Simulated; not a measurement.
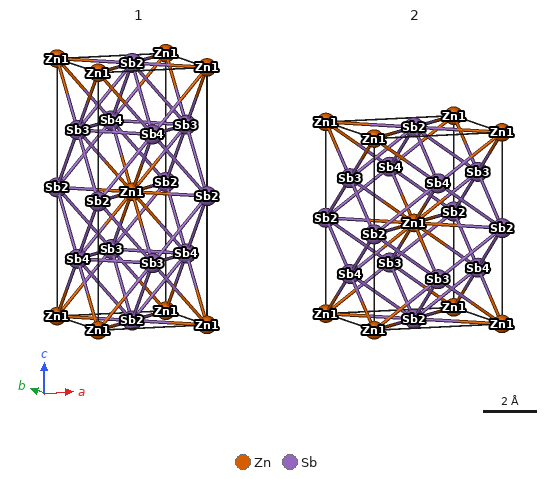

Two geometries of crystalline ZnSb₃ (built on the TiAl3 (D0_22)_139 type), drawn at one scale. One is the start of a relaxation, the other its converged end. The picture is a ball-and-stick view of the conventional cell (2 times the calculation's cell), seen slightly off an axis. Lengths and directions refer to the drawn axes.

Computed with DFT PBE, scalar-relativistic, plane waves, PAW. Settings: plane-wave cutoff 420 eV; k-point mesh 14 × 14 × 14; occupations gaussian; smearing width 0.1 eV; no spin polarisation; cell and atoms relaxed; force threshold 0.01 eV/Å; at most 80 steps.

### Which geometry has the lower energy?

Structure 2 is the relaxed one. Case: TiAl3 (D0_22) type (I4/mmm, No. 139). The energy falls by 30.3 meV per atom in 16 accepted moves (21 points after the start). All forces vanish by symmetry, so only the cell relaxes. Pressure: 2.56 GPa at the start and 0.00 GPa at the end. The line search rejected the trial steps at points 9, 18, 19 of the run, counted from 0. At 2 points the geometry stayed and the basis and grid were re-selected for the new cell (energy shift of 3.1 meV per atom at most each time). No atom moves by more than 0.005 Å relative to the cell. The drawn cell changes as follows: a = b 4.445 → 5.223 Å (+17.5 %), c 9.929 → 7.390 Å (−25.6 %); the volume changes by +2.8 %. Some distances before and after: Sb3–Sb4 3.143 → 3.693 Å, Zn1–Sb2 3.143 → 3.693 Å, Zn1–Sb3 3.332 → 3.199 Å, Sb2–Sb3 3.332 → 3.199 Å. Bond angles that change, for instance: Sb2–Sb3–Sb2 83.7° → 109.4°, Sb2–Sb3–Sb2 123.7° → 109.5°. The space group (tolerance 0.01 Å) goes from I4/mmm (No. 139) to Fm-3m (No. 225). The run took 10 min on 1 thread of Intel(R) Xeon(R) 6975P-C (Granite Rapids), on a shared host, peak memory 0.89 GiB.
